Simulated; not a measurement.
# In on the P site in InP: how the atoms around it move

In on the P site in InP, a crystal with space group F4̄3m: charge state +2, in a supercell of 54 atoms whose total spin moment was set to 2 μB. The atoms were relaxed with r²SCAN.

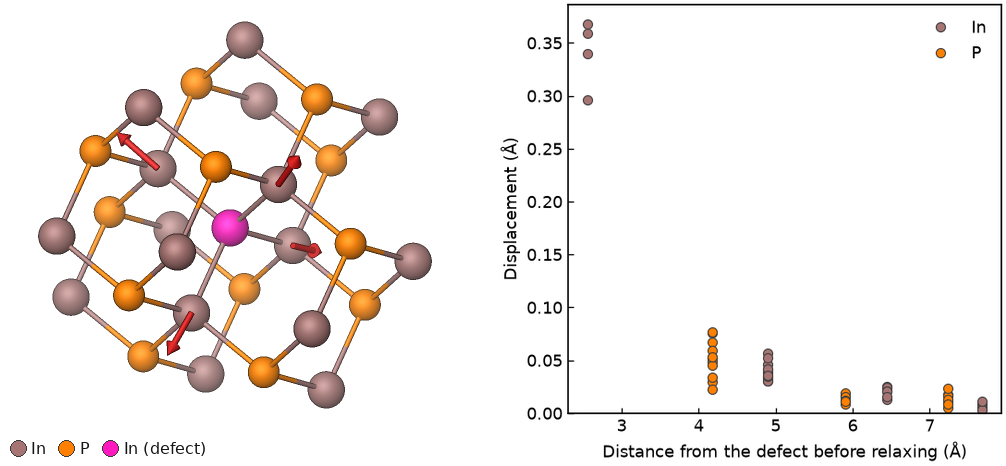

Left: the surroundings of the defect before relaxing, with arrows 4 times as long as the displacements. Right: how far each other atom moves.

The nearest neighbours of the In atom are four In. Their distance from it grows from 2.56 to 2.90 Å on average. They don't all do so alike: afterwards they lie between 2.83 and 2.96 Å away. The largest displacement of another atom is 0.37 Å; beyond 6.3 Å, half the shortest distance between a defect and its periodic image, no atom moves by more than 0.03 Å.

Measured cost: 23 min on 4 threads of Arm Neoverse V2, shared host (relaxation of atoms, r2SCAN, spin-polarised, In14P13, 54 atoms, charge +2, k-mesh 2×2×2, cutoff 500 eV).
